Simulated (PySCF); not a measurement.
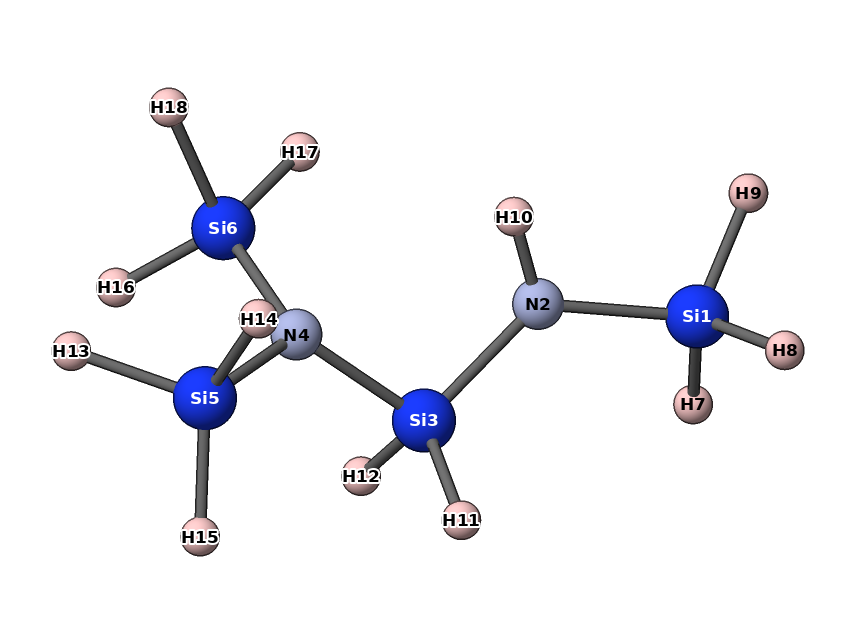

The questions are on isotropic NMR shieldings of the N atoms. Geometry: a frame of a GFN2-xTB molecular-dynamics simulation, not a minimum. Level of theory: GIAO PBE0/pcSseg-1 NMR shielding, non-relativistic, gas phase (PySCF 2.14.0).

Give the isotropic NMR shieldings of the N atoms atom by atom.

```json
{"atom": "N2", "σ (ppm)": "240.4"}
{"atom": "N4", "σ (ppm)": "272.3"}
```

Time and hardware: the PBE0/pcSseg-1 NMR shielding run behind this (18 atoms in its input) took 79 s of wall time on one thread (processor not recorded).
